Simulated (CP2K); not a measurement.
## Near-edge X-ray absorption of chloroacetaldehyde by TDDFT

Where do the core excitations of chloroacetaldehyde lie (Cl L₂,₃ and C K edges), and which settings decide that?

Main program and level: CP2K 2026.2; linear-response TDDFT with core-valence separation, all-electron GAPW.

### Step 1. The starting structure

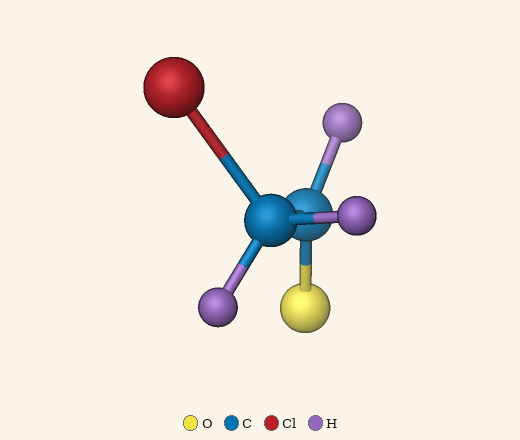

The cell as given, from a free direction (oxygen yellow, carbon blue, chlorine red, hydrogen purple).

Bond lengths: O1–C2 1.229 Å, C2–C3 1.500 Å, C3–Cl4 1.772 Å, C2–H5 1.104 Å, C3–H6 1.092 Å, C3–H7 1.092 Å. Angles: O1–C2–C3 123.4°, O1–C2–H5 120.3°, C3–C2–H5 116.1°, C2–C3–Cl4 108.5°, C2–C3–H6 109.4°, C2–C3–H7 110.5°, Cl4–C3–H6 108.8°, Cl4–C3–H7 109.0°, H6–C3–H7 110.5°.

### Step 2. Geometry

The start structure is a rough guess, built from the bonding pattern.

File run.inp:

```
&GLOBAL
  PROJECT mol
  RUN_TYPE GEO_OPT
  PRINT_LEVEL LOW
  PREFERRED_DIAG_LIBRARY SCALAPACK
&END GLOBAL
&MOTION
  &GEO_OPT
    OPTIMIZER BFGS
    MAX_ITER 60
    MAX_FORCE 6.0E-4
    MAX_DR 6.0E-3
    RMS_DR 3.0E-3
  &END GEO_OPT
&END MOTION
&FORCE_EVAL
  &DFT
    BASIS_SET_FILE_NAME BASIS_MOLOPT_UZH
    POTENTIAL_FILE_NAME POTENTIAL_UZH
    CHARGE 0
    &MGRID
      CUTOFF 320
      REL_CUTOFF 40
    &END MGRID
    &SCF
      EPS_SCF 1.0E-6
      MAX_SCF 60
    &END SCF
    &XC
      &XC_FUNCTIONAL PBE
      &END XC_FUNCTIONAL
    &END XC
  &END DFT
  &SUBSYS
    &CELL
      ABC 10 10 10
      PERIODIC XYZ
    &END CELL
    &TOPOLOGY
      &CENTER_COORDINATES
      &END CENTER_COORDINATES
    &END TOPOLOGY
    &COORD
      O     1.551400   -0.112700   -1.092400
      C     0.879700   -0.008100   -0.068700
      C    -0.617500   -0.099100   -0.051700
      Cl   -1.247300    1.176200    1.005100
      H     1.372800    0.073100    0.915400
      H    -0.918300   -1.069500    0.349500
      H    -1.020800    0.040200   -1.057300
    &END COORD
    &KIND O
      BASIS_SET TZV2P-MOLOPT-PBE-GTH-q6
      POTENTIAL GTH-PBE-q6
    &END KIND
    &KIND C
      BASIS_SET TZV2P-MOLOPT-PBE-GTH-q4
      POTENTIAL GTH-PBE-q4
    &END KIND
    &KIND Cl
      BASIS_SET TZV2P-MOLOPT-PBE-GTH-q7
      POTENTIAL GTH-PBE-q7
    &END KIND
    &KIND H
      BASIS_SET TZV2P-MOLOPT-PBE-GTH-q1
      POTENTIAL GTH-PBE-q1
    &END KIND
  &END SUBSYS
&END FORCE_EVAL
```

Command:

```console
$ OMP_NUM_THREADS=2 cp2k.psmp -i run.inp -o run.out
```

Numbers of over 12 decimals in the logs are rounded to 6 here.

Output:

```text
 [... set-up and first SCF ...]
    15 DIIS/Diag.  0.11E-05    0.4     0.00000078       -44.1450320857 -4.35E-12
  *** SCF run converged in    15 steps ***
  Electronic density on regular grids:        -23.9999999959        0.0000000041
  Core density on regular grids:               23.9999999984       -0.0000000016
  Total charge density on r-space grids:        0.0000000026
  Total charge density g-space grids:           0.0000000026
  Overlap energy of the core charge distribution:               1.1237e-06
[...]
Total charge density on r-space grids:        0.0000001203
  Total charge density g-space grids:           0.0000001203
  Overlap energy of the core charge distribution:               1.08149e-06
  Self energy of the core charge distribution:               -106.125687
  Core Hamiltonian energy:                                     29.262408
  Hartree energy:                                              43.614210
  Exchange-correlation energy:                                -10.897319
  Total energy:                                               -44.146387
 ENERGY| Total FORCE_EVAL ( QS ) energy [hartree]            -44.146387
```

Wall time 66 s (2 threads of Arm Neoverse V1, shared host); peak memory 0.59 GiB; 2 min of CPU time.

The optimisation converged. Bond lengths (Å): O1–C2 1.217, C2–C3 1.518, C3–Cl4 1.797, C–H 1.095 to 1.116.

### Step 3. Cl L₂,₃ edge, PBEh(45%), aug-pc-1

One atom of each bonding pattern is excited: Cl4 (bonded to C).

File run.inp:

```
&GLOBAL
  PROJECT mol
  RUN_TYPE ENERGY
  PRINT_LEVEL LOW
  PREFERRED_DIAG_LIBRARY SCALAPACK
&END GLOBAL
&FORCE_EVAL
  &DFT
    BASIS_SET_FILE_NAME EMSL_BASIS_SETS
    POTENTIAL_FILE_NAME POTENTIAL
    AUTO_BASIS RI_XAS MEDIUM
    CHARGE 0
    &MGRID
      CUTOFF 300
      REL_CUTOFF 50
      NGRIDS 5
    &END MGRID
    &QS
      METHOD GAPW
    &END QS
    &POISSON
      PERIODIC NONE
      PSOLVER WAVELET
    &END POISSON
    &SCF
      SCF_GUESS ATOMIC
      EPS_SCF 1.0E-07
      MAX_SCF 60
    &END SCF
    &RELATIVISTIC
      METHOD ZORA
      ZORA_TYPE MP
      TRANSFORMATION ATOM
    &END RELATIVISTIC
    &XC
      &XC_FUNCTIONAL
        &HYB_GGA_XC_PBEH
          _BETA 0.45
        &END HYB_GGA_XC_PBEH
      &END XC_FUNCTIONAL
      &HF
        FRACTION 0.45
        &MEMORY
          MAX_MEMORY 4800
        &END MEMORY
      &END HF
    &END XC
    &XAS_TDP
      &DONOR_STATES
        DEFINE_EXCITED BY_INDEX
        ATOM_LIST 4
        STATE_TYPES 2p
        N_SEARCH 8
        LOCALIZE
      &END DONOR_STATES
      TAMM_DANCOFF T
      N_EXCITED 16
      EXCITATIONS RCS_SINGLET
      EXCITATIONS RCS_TRIPLET
      SOC
      GRID Cl 150 200
      &KERNEL
        RI_REGION 3
        &XC_FUNCTIONAL
          &HYB_GGA_XC_PBEH
            _BETA 0.45
          &END HYB_GGA_XC_PBEH
        &END XC_FUNCTIONAL
        &EXACT_EXCHANGE
          FRACTION 0.45
        &END EXACT_EXCHANGE
      &END KERNEL
    &END XAS_TDP
    &LOCALIZE
    &END LOCALIZE
  &END DFT
  &SUBSYS
    &CELL
      ABC 11 11 11
      PERIODIC NONE
    &END CELL
    &TOPOLOGY
      &CENTER_COORDINATES
      &END CENTER_COORDINATES
    &END TOPOLOGY
    &COORD
      O     1.561110   -0.132775   -1.088474
      C     0.902497   -0.029921   -0.069914
      C    -0.613821   -0.098414   -0.062207
      Cl   -1.273501    1.167759    1.028738
      H     1.378409    0.116292    0.928642
      H    -0.939103   -1.071662    0.332975
      H    -1.015591    0.048722   -1.069760
    &END COORD
    &KIND O
      BASIS_SET aug-pc-1
      POTENTIAL ALL
    &END KIND
    &KIND C
      BASIS_SET aug-pc-1
      POTENTIAL ALL
    &END KIND
    &KIND Cl
      BASIS_SET aug-pc-1
      POTENTIAL ALL
    &END KIND
    &KIND H
      BASIS_SET aug-pc-1
      POTENTIAL ALL
    &END KIND
  &END SUBSYS
&END FORCE_EVAL
```

Output:

```text
[banner, memory and clock lines left out]
 [... set-up lines ...]
 [... banner ...]
 TOTAL NUMBERS AND MAXIMUM NUMBERS
  Total number of            - Atomic kinds:                                   4
                             - Atoms:                                          7
                             - Shell sets:                                    47
                             - Shells:                                        53
                             - Primitive Cartesian functions:                 89
                             - Cartesian basis functions:                    131
                             - Spherical basis functions:                    123
  Maximum angular momentum of the orbital basis functions:                     2
 SCF PARAMETERS         Density guess:                                    ATOMIC
                        max_scf:                                              60
                        max_scf_history:                                       0
                        max_diis:                                              4
                        eps_scf:                                        1.00E-07
                        eps_scf_history:                                0.00E+00
                        eps_diis:                                       1.00E-01
                        eps_eigval:                                     1.00E-05
                        level_shift [a.u.]:                             0.000000
                        Mixing method:                           DIRECT_P_MIXING
                        No outer SCF
 Extrapolation method: initial_guess
 Number of electrons:                                                         40
 Number of occupied orbitals:                                                 20
 Number of molecular orbitals:                                                20
 Number of orbital functions:                                                123
 Number of independent orbital functions:                                    123
 SCF WAVEFUNCTION OPTIMIZATION
  Step     Update method      Time    Convergence         Total energy    Change
     1 P_Mix/Diag. 0.40E+00    7.0     0.42971355      -615.9447366801 -6.16E+02
     2 P_Mix/Diag. 0.40E+00    1.3     0.28301222      -615.5501940129  3.95E-01
     3 P_Mix/Diag. 0.40E+00    1.3     0.16974698      -615.3865387349  1.64E-01
     4 P_Mix/Diag. 0.40E+00    1.3     0.10285357      -615.3152753003  7.13E-02
     5 P_Mix/Diag. 0.40E+00    1.3     0.06165591      -615.2825138061  3.28E-02
     6 DIIS/Diag.  0.43E-02    1.3     0.03767061      -615.2665791679  1.59E-02
     7 DIIS/Diag.  0.18E-02    1.3     0.00114441      -615.2482840300  1.83E-02
     8 DIIS/Diag.  0.83E-03    1.3     0.00066406      -615.2482876039 -3.57E-06
     9 DIIS/Diag.  0.11E-02    1.3     0.00043954      -615.2482881746 -5.71E-07
    10 DIIS/Diag.  0.22E-03    1.4     0.00010201      -615.2482884635 -2.89E-07
    11 DIIS/Diag.  0.34E-04    1.3     0.00002021      -615.2482884989 -3.54E-08
    12 DIIS/Diag.  0.16E-04    1.4     0.00000814      -615.2482885006 -1.67E-09
    13 DIIS/Diag.  0.51E-05    1.3     0.00000309      -615.2482885008 -1.88E-10
    14 DIIS/Diag.  0.10E-05    1.3     0.00000076      -615.2482885008 -3.33E-11
    15 DIIS/Diag.  0.67E-06    1.3     0.00000041      -615.2482885008 -2.50E-12
    16 DIIS/Diag.  0.46E-06    1.3     0.00000019      -615.2482885008 -1.14E-13
    17 DIIS/Diag.  0.16E-06    1.3     0.00000009      -615.2482885008 -1.14E-13
  *** SCF run converged in    17 steps ***
  Electronic density on regular grids:        -27.4424235222       12.5575764778
  Core density on regular grids:               40.0000000000       -0.0000000000
  Hard and soft densities (Lebedev):         -184.6805809429     -172.1230048842
  Total Rho_soft + Rho1_hard - Rho1_soft      -39.9999995809
  Total charge density (r-space):               0.0000004191
  Total Rho_soft + Rho0_soft (g-space):        -0.0000002755
  Overlap energy of the core charge distribution:               3.57118e-06
  Self energy of the core charge distribution:               -334.209462
  Core Hamiltonian energy:                                   -287.533436
  Hartree energy:                                              99.221452
  Exchange-correlation energy:                                 -8.241348
  Hartree-Fock Exchange energy:                               -21.212002
  GAPW| Exc from hard and soft atomic rho1:                   -19.015309
  GAPW| local Eh = 1 center integrals:                        -44.258187
  Total energy:                                              -615.248289
  !===========================================================================!
  !                              XAS TDP                                      !
  !    Starting TDDFPT driven X-rays absorption spectroscopy calculations     !
  !===========================================================================!
  # Create and initialize the XAS_TDP environment
 LOCALIZE| The spread relative to a set of orbitals is computed
 LOCALIZE| Orbitals to be localized: Those with index between          1 and        8
 LOCALIZE| Spread defined by the Berry phase operator
 LOCALIZE| Optimal unitary transformation generated by Jacobi algorithm
  XAS_TDP| Reference calculation: Restricted Closed-Shell Kohn-Sham
  XAS_TDP| Tamm-Dancoff Approximation (TDA): On
  XAS_TDP| Transition Dipole Representation: VELOCITY
  XAS_TDP| EPS_PGF_XAS: 1.0E-05 (= EPS_PGF_ORB)
  XAS_TDP| EPS_FILTER: 1.0E-10
  XAS_TDP| Radial Grid(s) Info: Kind,  na,  nr
                                  Cl, 150, 200
  XAS_TDP| RI Region's Radius:  3.00 Ang
  XAS_TDP| XC Kernel Functional(s) used for the kernel:
 [... set-up lines ...]
  XAS_TDP| Exact Exchange Kernel: Yes
  EXACT_EXCHANGE| Scale: 0.450
  EXACT_EXCHANGE| Potential : Coulomb
  EXACT_EXCHANGE| EPS_SCREENING: 1.0E-08
  XAS_TDP| Overlap matrix occupation:  1.00
  # Localizing core orbitals for better identification
    Spread Functional     sum_in -w_i ln(|z_in|^2)    sum_in w_i(1-|z_in|^2)
                          sum_in w_i(1-|z_in|^2)/n
    Initial Spread (Berry) :                 1.1122705891        1.1089869445
                                             0.1386233681
    Localization by iterative Jacobi rotation
    Localization  for spin   1 converged in   4735 iterations
    Spread Functional     sum_in -w_i ln(|z_in|^2)    sum_in w_i(1-|z_in|^2)
                          sum_in w_i(1-|z_in|^2)/n
    Total Spread (Berry) :                   0.9344556978        0.9323860570
                                             0.1165482571
  # Diagonalize localized MOs wrt the KS matrix in the subspace of each excited
    atom for better donor state identification.
  # Assign the relevant subset of the    8  lowest energy MOs to excited atoms
                    Associated    Associated        Distance to   MO spread (Ang^2)
  Spin  MO index    atom index     atom kind    MO center (Ang)   -w_i ln(|z_ij|^2)
     1         1             4            Cl          1.433E-06           3.130E-03
     1         5             4            Cl          1.559E-03           6.535E-02
     1         6             4            Cl          1.469E-03           5.753E-02
     1         7             4            Cl          2.873E-05           5.746E-02
     1         8             4            Cl          2.038E-05           5.745E-02
  # Integrating the xc kernel on the atomic grids ...
      Excited atom, natoms in RI_REGION:
                 4                    6
  # Computing the RI 3-center Coulomb integrals ...
  # Computing the RI 3-center Exchange integrals for batch    1(/   1) of 1 atoms of kind: Cl
  # Start of calculations for donor state of type 2p for atom   4 of kind Cl
    The following localized MO(s) have been associated with the donor state(s)
    based on the overlap with the components of a minimal STO basis:
                                             Spin   MO index     overlap(sum)
                                                1          6          1.67655
                                                1          7          1.50700
                                                1          8          1.45403
    The next best overlap for spin 1 is 0.01017 for MO with index    5
    Mulliken population analysis retricted to the associated MO(s) yields:
                                                  Spin  MO index     charge
                                                     1         6      1.001
                                                     1         7      1.000
                                                     1         8      1.000
    Calculations done:
    First singlet XAS excitation energy (eV):                199.144112
    First triplet XAS excitation energy (eV):                198.916727
    First SOC XAS excitation energy (eV):                    198.392804
  !===========================================================================!
  !     End of TDDFPT driven X-rays absorption spectroscopy calculations      !
  !===========================================================================!
 ENERGY| Total FORCE_EVAL ( QS ) energy [hartree]           -615.248289
```

Wall time 36 s (2 threads); peak memory 1.2 GiB.

123 basis functions. The leading line of an atom is its first one with 35 % of the strongest within 2.5 eV of its lowest line over the strength cut. The first lines with a strength over 0.0003, states within 0.01 eV together:

| atom | energy (eV) | states | strength, one atom |
| --- | --- | --- | --- |
| Cl4 (bonded to C) | 198.54 | 2 | 0.0059 |
|  | 200.06 | 2 | 0.0038 |
|  | 201.05 | 1 | 0.0005 |
|  | 201.63 | 2 | 0.0011 |
|  | 201.76 | 2 | 0.0008 |
|  | 201.79 | 1 | 0.0011 |
|  | 202.52 | 4 | 0.0005 |

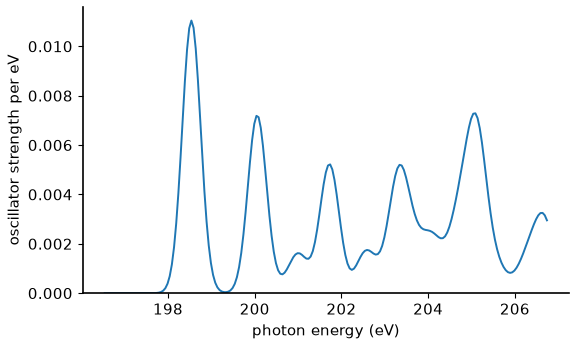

The Cl L₂,₃ spectrum of all atoms, Gaussian full width 0.5 eV.

### Step 4. GW2X correction, Cl L₂,₃ edge

Changed: GW2X switched on. The orbitals of the earlier run with this functional and basis are copied in, so most of the SCF is skipped.

Changes to run.inp since step 3:

```diff
@@ -25,3 +25,3 @@
     &SCF
-      SCF_GUESS ATOMIC
+      SCF_GUESS RESTART
       EPS_SCF 1.0E-07
@@ -72,2 +72,4 @@
       &END KERNEL
+      &GW2X
+      &END GW2X
     &END XAS_TDP
```

Output:

```text
 [... SCF ...]
 Total energy:                                              -615.248289
 [...]
  # Start of calculations for donor state of type 2p for atom   4 of kind Cl
    The following localized MO(s) have been associated with the donor state(s)
    based on the overlap with the components of a minimal STO basis:
                                             Spin   MO index     overlap(sum)
                                                1          6          1.67655
                                                1          7          1.50700
                                                1          8          1.45403
    The next best overlap for spin 1 is 0.01017 for MO with index    5
    Mulliken population analysis retricted to the associated MO(s) yields:
                                                  Spin  MO index     charge
                                                     1         6      1.001
                                                     1         7      1.000
                                                     1         8      1.000
    - GW2X correction for donor MO with spin  1 and MO index    6:
                             iteration                convergence (eV)
                                     1                        9.888103
                                     2                        0.982965
                                     3                        0.004763
      Final GW2X shift for this donor MO (eV):   3.699389
    - GW2X correction for donor MO with spin  1 and MO index    7:
                             iteration                convergence (eV)
                                     1                        9.933215
[...]
Final GW2X shift for this donor MO (eV):   3.794158
    - GW2X correction for donor MO with spin  1 and MO index    8:
                             iteration                convergence (eV)
[...]
2                        0.995150
                                     3                        0.004882
      Final GW2X shift for this donor MO (eV):   3.796350
    Calculations done:
    First singlet XAS excitation energy (eV):                202.940459
    First triplet XAS excitation energy (eV):                202.626104
    First SOC XAS excitation energy (eV):                    202.129983
    Ionization potentials for XPS (GW2X + SOC):              208.853141
                                                             207.431567
                                                             207.284566
  !===========================================================================!
  !     End of TDDFPT driven X-rays absorption spectroscopy calculations      !
  !===========================================================================!
 ENERGY| Total FORCE_EVAL ( QS ) energy [hartree]           -613.917412
```

The job ended after 16 s (2 threads; peak memory 1.2 GiB).

The closing ENERGY line (-613.917 Ha) differs from the SCF total energy (-615.248 Ha); it is printed after the GW2X step and isn't used here.

The lowest line over the strength cut lies at 202.32 eV, against 198.54 eV (PBEh(45%), aug-pc-1).

Core ionisation energies at this level: Cl4 207.28/207.43/208.85 eV; the 2p½ level lies 1.50 eV above the 2p3/2 pair.

(Part 1 of 3 ends here.)

[Banner, clock and machine lines of the logs are left out without a mark of their own.]

[Logs are printed without paths, hosts, clocks, repeated set-up lines and the standing remarks that a program may print on its own settings, such as how far it seeks lower states.]

[Hosts, paths, dates, database ids (printed as entryN), source tags and the programs' standing remarks are cut or masked in the printed files.]
